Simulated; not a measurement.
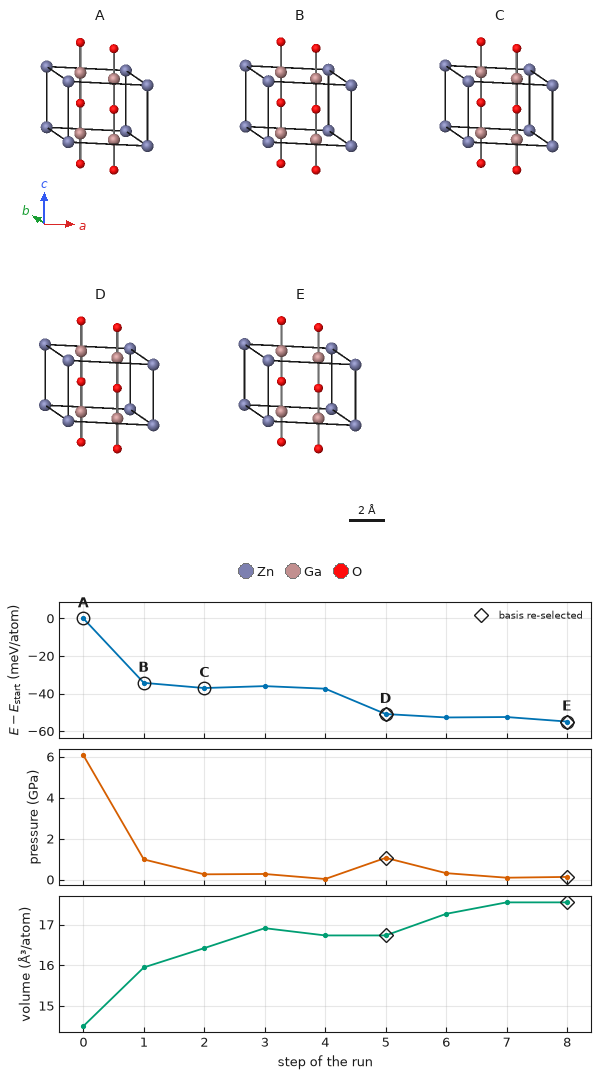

Frames of a relaxation of a crystal of ZnGa₂O₂ (a generated structure, set up in P6/mmm) (coarse preliminary run), marked on the history of the run. Style: ball-and-stick. Shown: the cell of the calculation, slightly off an axis.

Method: DFT PBE, scalar-relativistic, plane waves, PAW.

Input file:
```yaml
crystal:
  lattice:
    - [4.80211719, 0.0, 0.0]
    - [-2.40105859, 4.15875548, 0.0]
    - [0.0, 0.0, 3.63025627]
  atoms:
    - { symbol: Zn, position: [0.0, 0.0, 0.0] }
    - { symbol: Ga, position: [0.33333333, 0.66666667, 0.0] }
    - { symbol: Ga, position: [0.66666667, 0.33333333, 0.0] }
    - { symbol: O, position: [0.33333333, 0.66666667, 0.5] }
    - { symbol: O, position: [0.66666667, 0.33333333, 0.5] }
basis:
  ecutwfc: 420
kpoints:
  mp_grid: { grid: [6, 6, 6] }
hamiltonian:
  xc: pbe
scf:
  occupations: { method: gaussian, width: 0.1 }
  lower_state_search: "off"
output:
  forces: true
  stress: true
  eigenvalues: true
relax:
  adjacent_minimum: "off"
  f_tol: 0.04
  max_steps: 70
  cell: { stress_tol: 0.4 }
```

Run as
```bash
dft run input.yaml --threads 1 --pin off --max-ram 2560MiB --backend cpu --events-out ev --progress --plain --runs-dir out
```

Q: What happens along the run?

A: No atom moves by more than 0.005 Å relative to the cell. Cell: a = b 4.802 → 5.285 Å (+10.1 %), c 3.630 → 3.627 Å (−0.1 %). Volume +21.0 %. The space group stays P6/mmm (No. 191). Over 6 accepted moves (8 points after the start) the energy falls by 54.9 meV per atom. All forces vanish by symmetry, so only the cell relaxes. Pressure: 6.08 GPa at the start and 0.13 GPa at the end. At 2 points the geometry stayed and the basis and grid were re-selected for the new cell (energy shift of 13.5 meV per atom at most each time). Cost: 45 s on 1 thread of Intel(R) Xeon(R) Processor @ 2.70GHz, with other jobs on the host, peak memory 0.42 GiB. Energy changes below include the shifts from bases selected anew. From step 0 to 1: volume +10.0 %, energy −34.3 meV per atom. From step 1 to 2: volume +3.0 %, energy −2.8 meV per atom. From step 2 to 5: volume +1.9 %, energy −13.8 meV per atom. From step 5 to 8: volume +4.9 %, energy −4.0 meV per atom.
